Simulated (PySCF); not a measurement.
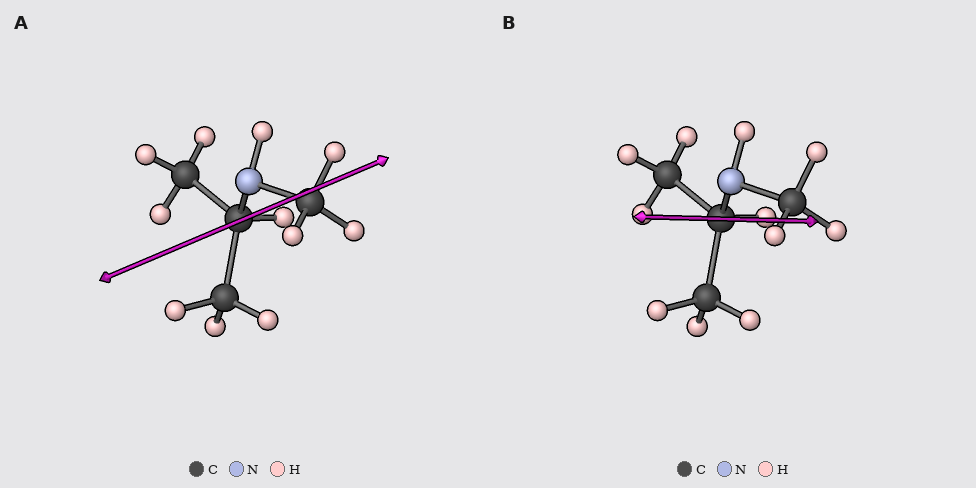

The double arrows show the directions of two transition dipoles from the ground state (lengths mean nothing). Geometry: a frame of a GFN2-xTB molecular-dynamics simulation, not a minimum. Method: TDDFT PBE0/def2-SVPD, vertical, gas phase, core orbitals frozen in the response (PySCF 2.14.0).

### One belongs to singlet state 3 and one to singlet state 4. Which is which?

A: state 3, 6.76 eV (183 nm), oscillator strength 0.048, mainly HOMO → LUMO+1 (weight 0.95).
B: state 4, 7.28 eV (170 nm), oscillator strength 0.089, mainly HOMO → LUMO+3 (weight 0.96).

The TDDFT PBE0/def2-SVPD run behind this (16 atoms in its input) needed 16 s of wall time on one thread of Arm Neoverse V2, with a peak memory of 0.77 GiB. The host was shared with other jobs, which can slow a run.
